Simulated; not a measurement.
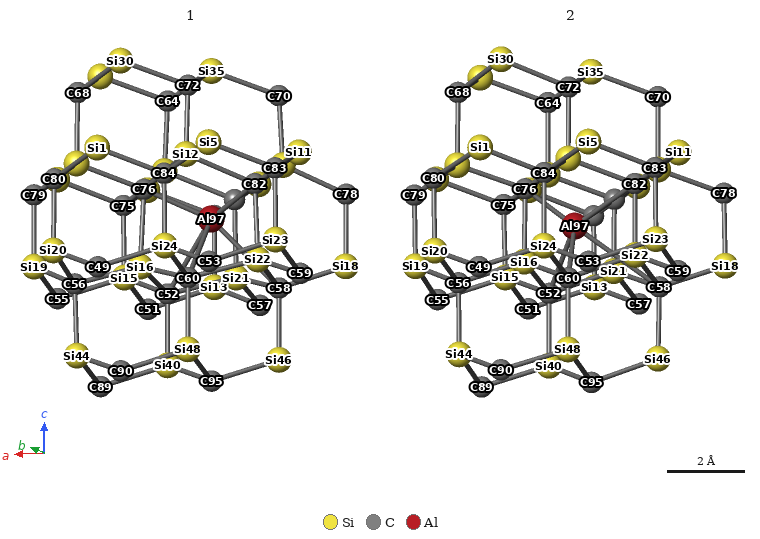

Two geometries of a defect cell of composition Si₄₈C₄₈Al (cell charge +1), drawn at one scale. One is the start of a relaxation, the other its converged end. Style: ball-and-stick. Shown: the atoms within 5.0 Å of the atom that moves most (axes of the cell of the calculation (origin shifted)), from a free direction.

Computed with DFT, PBEsol, PAW, plane waves. Settings: plane-wave cutoff 420 eV; k-point mesh 1 × 1 × 1; mesh shifted by (0.25, 0.25, 0.25); collinear spin; atoms relaxed in a fixed cell; force threshold 0.03 eV/Å; at most 80 steps.

> Which geometry has the lower energy?

Structure 1 is the relaxed one. After 7 accepted moves (8 points after the start) the energy has fallen by 9.548 eV per cell of the calculation. Largest force component: 21 eV/Å at the start, 0.022 eV/Å at the end. The line search rejected the trial step at point 7 of the run. The Al atom moves most: 0.49 Å along [−2 −1 1]. By element the largest moves are Al 0.49 Å, Si 0.21 Å, C 0.11 Å. The lattice vectors keep their values. Some distances before and after: Al–Si 1.649 → 2.294 Å, Al–C 2.259 → 1.930 Å, Al–C 2.220 → 2.541 Å, Si–Si 3.029 → 3.346 Å. Among the angles between lasting bonds that change: C–Al–C 86.6° → 106.1°, Si–C–Al 161.8° → 177.0°, Si–C–Al 65.2° → 75.9°. The program noted that the starting moments weren't kept.

Limits of the set-up: the cell is charged, on a uniform background, and energies carry no finite-size correction.

Run time: the PBEsol relaxation behind this (97 atoms in its input) took 14 s of wall time on one NVIDIA GB300 GPU, with 8 threads of Arm Neoverse V2. Launch command: `dft run in.yaml --threads 8 --pin off --max-ram 118750MiB --runs-dir r --events-out ev --progress --plain --backend cuda --devices 0,`. The host was shared, so the time is rough. The program was a development build.
